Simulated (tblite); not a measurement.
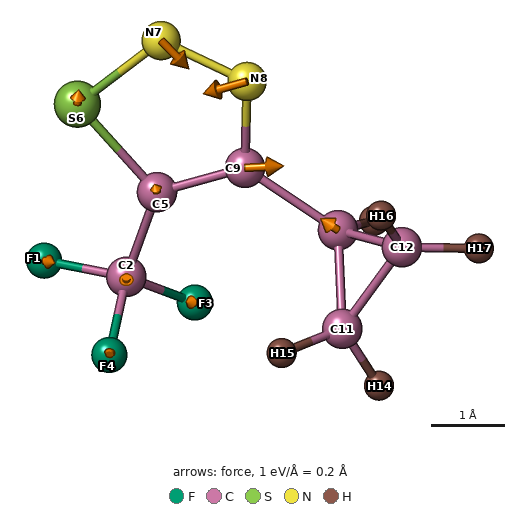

Starting geometry of C6H5F3N2S with the computed forces as orange arrows. A ball-and-stick model, seen at a tilt.

These are results of GFN2-xTB geometry optimisation, gas phase in tblite, not measurements. 

**Is this structure relaxed? If not, where do the atoms go?**

It isn't relaxed: the largest force vector, on an N atom, is 3.44 eV/Å. The final displacements have little in common with the starting forces (cosine between the two patterns 0.09). The largest moves after the best rigid fit, 1.65 Å, are those of H atoms. By element the largest moves are H 1.65 Å, F 1.10 Å, N 1.00 Å, C 0.91 Å, S 0.08 Å. Among the contacts that change: C–C 1.560 → 1.459 Å, N–N 1.319 → 1.255 Å, C–N 1.391 → 1.348 Å, C–F 1.369 → 1.338 Å. Bond angles that change, for instance: C–C–N 115.3° → 111.1°, N–N–C 111.4° → 115.4°, C–C–C 131.2° → 127.5°. Among other motions, torsion angles change about C–C by about 80°, C–C by about 20°. The energy falls by 11.7 kcal/mol in 124 geometry steps.
